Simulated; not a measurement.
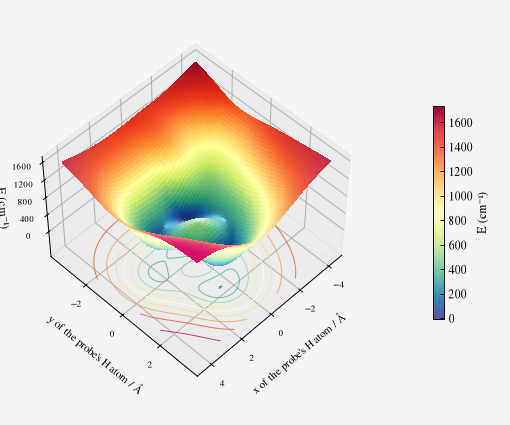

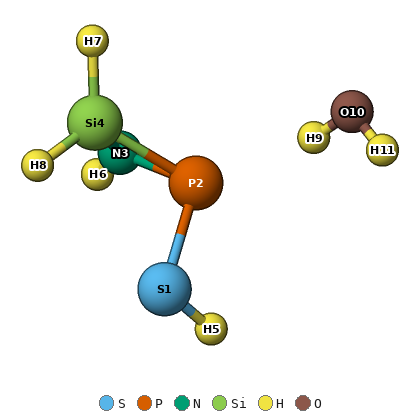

Energy landscape of H₄NPSSi (SMILES SP1N[SiH2]1) with the probe H2O. The probe is moved over a plane parallel to the molecule's main plane, 2.67 Å above it. The first coordinate is: x of the probe's H atom; the second: y of the probe's H atom. Nothing is relaxed (molecule and probe rigid, the probe upright with H nearest the plane). The scan uses a 21 × 17 grid. Energies are in cm⁻¹, from the lowest grid point. Level of theory: RKS SPW92 (LDA)/def2-SVPD.

The picture shows a relief with its contours projected below. Between grid points the surface is interpolated. The second picture is the structure at the lowest point.

Q: What does the map say about the system?

A: The lowest grid point is at x of the probe's H atom = 0.43 Å, y of the probe's H atom = 1.72 Å. There are further wells near x of the probe's H atom = 0.00 Å, y of the probe's H atom = −0.43 Å (48 cm⁻¹ above the lowest at that grid point); x of the probe's H atom = 2.15 Å, y of the probe's H atom = −0.43 Å (136 cm⁻¹ above the lowest at that grid point). The highest grid point, x of the probe's H atom = 4.30 Å, y of the probe's H atom = 3.44 Å, lies 1731 cm⁻¹ above the lowest. On the interpolated surface the easiest way out of the lowest well to the well at about x of the probe's H atom = −0.06 Å, y of the probe's H atom = −0.53 Å passes a barrier of about 270 cm⁻¹. Fitted over the points near the minimum, the curvatures are about 0.063 and 0.22 eV/Å² along the soft and the stiff direction.

The whole map (357 points run) took 29 min on 1 thread of Arm Neoverse V2, on a shared host.
